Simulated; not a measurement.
## Single-point calculation, with input and output: BN

The run: single-point calculation of BN (slab, 4 atoms in the cell). Method and program: DFT, PBE, dispersion d3bj, plane waves, PAW, no spin polarisation.

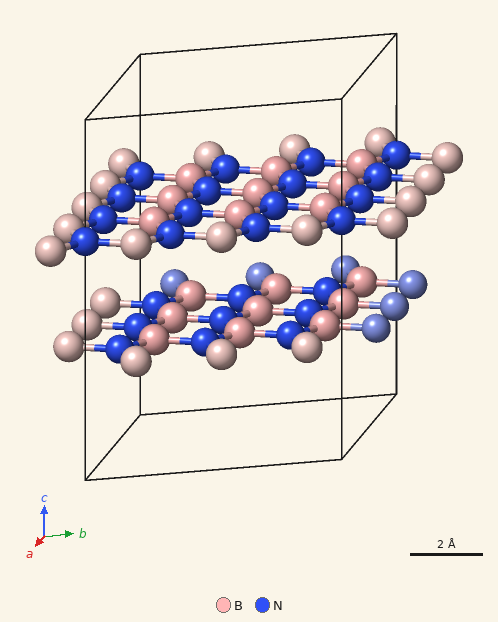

The structure (ball-and-stick view of the 3 × 3 repeat of the cell, with the vacuum cut short, seen slightly off an axis; neighbours outside the cell are drawn fainter). Near neighbours in the crystal (not all of them lie inside the picture): B has 3 N at 1.45 Å; N has 3 B at 1.45 Å.

### Results in brief

```json
{"quantity": "outcome", "value": "converged"}
{"quantity": "electrons treated", "value": "16"}
{"quantity": "free energy", "value": "−1085.2208 eV"}
{"quantity": "Fermi energy", "value": "−4.015 eV"}
{"quantity": "gap on the k-point mesh", "value": "5.36 eV"}
{"quantity": "largest force (length of the vector)", "value": "0.004 eV/Å"}
{"quantity": "hardware", "value": "1 thread of Intel Xeon @ 2.50GHz (Skylake/Cascade Lake), 189 GiB of memory available, shared host"}
{"quantity": "wall time", "value": "5.5 s"}
{"quantity": "peak memory", "value": "0.35 GiB"}
```

Settings chosen away from the usual ones: scf.lower_state_search set to standard; kpoints.mp_grid.grid set to [4, 4, 1] (from [12, 12, 1]). These settings are looser than, or depart from, a standard set-up, so the numbers are not reference values for this system.

### Input
```yaml
crystal:
  lattice:
    - [2.5088313642, 0.0, 0.0]
    - [-1.2544156821, 2.1727116952, 0.0]
    - [0.0, 0.0, 32.6]
  atoms:
    - { symbol: B, position: [0.3333333333, 0.6666666667, 0.448284859] }
    - { symbol: "N", position: [0.6666666667, 0.3333333333, 0.448251252] }
    - { symbol: B, position: [0.3333333333, 0.6666666667, 0.551715141] }
    - { symbol: "N", position: [0.0, 0.0, 0.551748748] }
  periodic: [true, true, false]
basis:
  ecutwfc: 420
kpoints:
  mp_grid: { grid: [4, 4, 1] }
hamiltonian:
  xc: pbe
  dispersion: d3bj
scf:
  occupations: { method: gaussian, width: 0.02 }
  lower_state_search: standard
output:
  forces: true
  eigenvalues: true
  stress: true
```

Run as:
```bash
dft run input.yaml --threads 1 --pin off --max-ram 2560MiB --backend cpu --events-out ev --progress --plain --runs-dir out
```

### The program's output
```
Engine: dft, x86_64-unknown-linux-gnu
Pseudopotentials: kind: paw
Pseudopotential: B, paw, valence charge 3, recommended cutoff 420 eV (normal), B.paw
Pseudopotential: N, paw, valence charge 5, recommended cutoff 420 eV (normal), N.paw
Functional definition: PBE
  parameter kappa = 0.804
  parameter beta = 0.06672455060314922
  exchange = pbe_x(kappa = kappa, mu = beta*pi^2/3)
  correlation = pbe_c(beta = beta)
Crystal: 4 atoms, lattice volume = 177.702 Å³
Basis set: ecut = 420 eV, 3475 PW (Γ), exchange–correlation on 36×36×450 points (8 copies of the dense FFT grid, shifted against one another)
Bands: 12, of which v1, the nominal top of the filled ones, is band 8 counted from 1 (7 counted from 0)
Symmetry: 12 space group operations
Space group: P-3m1 (ITA 164), of the structure as read, at distance tolerance 5.6e-5 Å
k-points: 4 of 16
Non-local potential: B, projectors of the file, l = 0: 2, l = 1: 2, l = 2: 1
Non-local potential: N, projectors of the file, l = 0: 2, l = 1: 2, l = 2: 1
PAW form: soft (Blöchl's): semilocal exchange-correlation on the pseudo side does not see the compensation charge
PAW one-centre angular grid: B, 110 points (default); XC on 64 Gauss nodes
PAW one-centre angular grid: N, 110 points (default); XC on 64 Gauss nodes
Initial density: superposition of atomic densities (neutral atoms: chi_scale 0, normalization atom), corrected by the library's trained network
Initial wavefunctions: pseudopotential atomic-orbital guess
Functional: x = pbe(κ = 0.804, μ = 0.2195149727645171), c = pbe(β = 0.06672455060314922)
SCF iter   1: F=—  HF=-1085.218617 eV  |F-HF|=—  |Δ(HF+E_count)|=         —  Δρ=1.80e-3  dr2=2.69e-3  ethr=1.77e-3  ⟨swp⟩=10.2  Hψ=463  notcnv=0
preconditioner: auto → Resta (q_TF=auto, 1.827 Å⁻¹)  ε∞=1.6  [insulator: Δε(μ)=5.343 eV  Ē_g=14.609 eV  σ=0.020 eV  W_gap=1.00  n_scr=18 (ndim 8)  ℏωp=11.1 eV  f_vac=0.773  D(μ)=0.00/eV (n_scr^D=0)  ε∞_Penn≈1.6  vacuum switching on, ρ_ref=1.5e-2 e/Å³]
SCF iter   2: F=—  HF=-1085.220393 eV  |F-HF|=—  |Δ(HF+E_count)|=   1.78e-3  Δρ=8.38e-4  dr2=4.15e-4  ethr=1.68e-5  ⟨swp⟩=4.0  Hψ=170  notcnv=0
SCF iter   3: F=—  HF=-1085.220716 eV  |F-HF|=—  |Δ(HF+E_count)|=   3.22e-4  Δρ=3.49e-4  dr2=7.35e-5  ethr=2.60e-6  ⟨swp⟩=3.2  Hψ=94  notcnv=0
SCF iter   4: F=—  HF=-1085.220759 eV  |F-HF|=—  |Δ(HF+E_count)|=   4.28e-5  Δρ=3.85e-5  dr2=2.17e-6  ethr=4.59e-7  ⟨swp⟩=3.2  Hψ=113  notcnv=0
SCF iter   5: F=—  HF=-1085.220759 eV  |F-HF|=—  |Δ(HF+E_count)|=   4.78e-7  Δρ=1.31e-5  dr2=1.80e-7  ethr=1.35e-8  ⟨swp⟩=3.2  Hψ=104  notcnv=0
iter 6 met the thresholds in force, and the SCF goes on: an eigenvalue changes by 32.42 meV, over its tolerance of 10.00 meV (output.eigenvalues, Limitations)
SCF iter   6: F=-1085.220760 eV  HF=-1085.220760 eV  |F-HF|=8.01e-8  |Δ(HF+E_count)|=   4.07e-7  Δρ=3.29e-6  dr2=2.11e-8  ethr=6.25e-10  ⟨swp⟩=12.2  Hψ=333  notcnv=0
SCF iter   7: F=-1085.220760 eV  HF=-1085.220760 eV  |F-HF|=1.52e-9  |Δ(HF+E_count)|=   8.77e-8  Δρ=8.95e-7  dr2=1.03e-9  ethr=1.32e-10  ⟨swp⟩=6.0  Hψ=251  notcnv=0
SCF 1 converged in 7 iterations: F = -1085.220760 eV  dr2 = 1.03e-9
  greatest PAW one-centre occupation: 0.796 electrons in one spin orbital (limit 2), on the N atom at site 3 (counted from 0), in its partial waves of l = 0
```

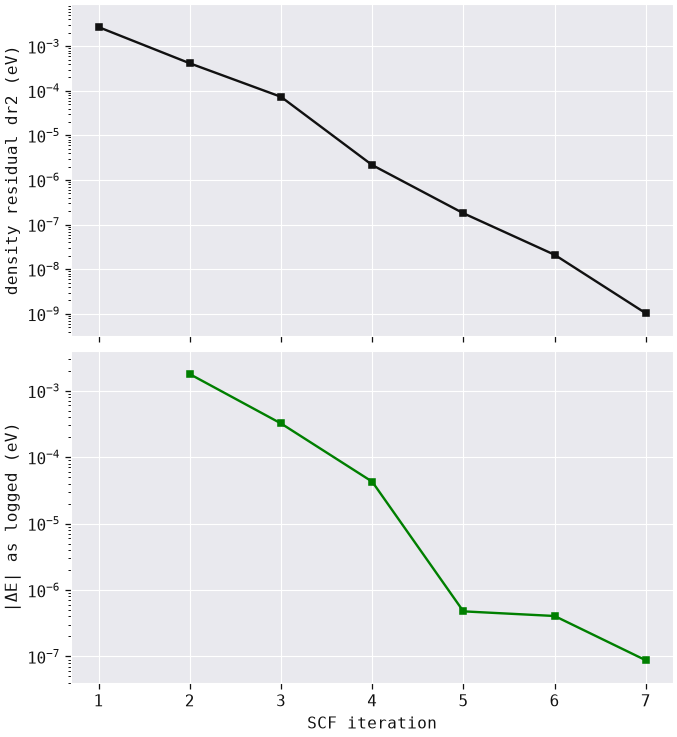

Convergence of the self-consistent field: density residual dr2 and size of the energy change against the SCF iteration. The residual falls at every step.

```
SCF converged after 7 iterations
an eigenvalue changed by more than its tolerance at an iteration that met the thresholds in force, so the SCF went on 1 time: the last check found none over its tolerance
Free energy (F): -1085.220760 eV
Harris-Foulkes:  -1085.220760 eV  (|F-HF|=1.52e-9)
Internal energy: -1085.220760 eV  (E = F + TS)
E sigma→0 (E₀):  -1085.220760 eV
Fermi energy:    -4.015058 eV
--- Per-component energies (eV) ---
  E_band       = -207.217747
  E_kinetic    = 366.250648
  E_local      = -26810.694765  (includes V_loc(G=0)·N_el)
  E_nonlocal   = 115.388190
  E_hartree    = 13197.934448
  E_xc         = -184.137525
  E_vxc        = -228.413559  (∫ρ·V_xc dr)
  E_paw        = -413.577640  (= ΣΔE_a)
  E_vpaw       = -45.616033  (= ΣTr[D̂ρ^β])
  E_aug_tail   = 0.000197  (compensation charges beyond the density's cutoff)
  E_ewald      = 12644.035148
  E_disp       = -0.419460  (pairwise vdW)
  E_smearing   = -0.000000  (= −TS)
  E_closure    = 0.000000  (closes the sum)
  Σ components = -1085.220760   (vs F -1085.220760, Δ=0.00e0)
--- Forces (eV/Å), atoms counted from 1 ---
  atom   1  B     -0.00000000     0.00000000     0.00420628
  atom   2  N      0.00000000    -0.00000000     0.00209019
  atom   3  B      0.00000000    -0.00000000    -0.00420628
  atom   4  N      0.00000000     0.00000000    -0.00209019
  max |Σ_I F_I| component: 8.67e-19 eV/Å
--- 2D stress c σ (N/m, compression-positive) ---
       -0.485856       0.000000       0.000000
        0.000000      -0.485856       0.000000
        0.000000       0.000000       0.000000
  P = ½ c Tr σ = -0.4859 N/m
--- Band table (eV) ---
  k-point 0: bands = ["-23.5300", "-23.4004", "-11.5291", "-10.5631", "-7.1732", "-7.1732", "-7.1714", "-7.1714", "-1.0473 (-1.0474°)", "-0.5602 (-0.5611°)", "0.2937", "0.4348"]
  k-point 1: bands = ["-22.3723", "-22.2629", "-10.9526", "-10.8967", "-9.9221", "-9.0604", "-8.7928", "-8.7697", "0.8821 (0.8820°)", "1.2386 (1.2384°)", "2.1281", "2.3591"]
  k-point 2: bands = ["-20.4156", "-20.3791", "-14.7430", "-14.6519", "-9.9712", "-9.9433", "-6.7779", "-6.7388", "-1.3336", "-0.7221", "3.7454", "4.1004"]
  k-point 3: bands = ["-20.5477", "-20.4873", "-13.4241", "-13.4062", "-11.7225", "-11.6647", "-7.2161", "-6.6965", "-0.4848", "0.2622", "4.5782", "5.2626"]
  ° read free of the cell's end (the report's vacuum.weakly_bound_levels)
```
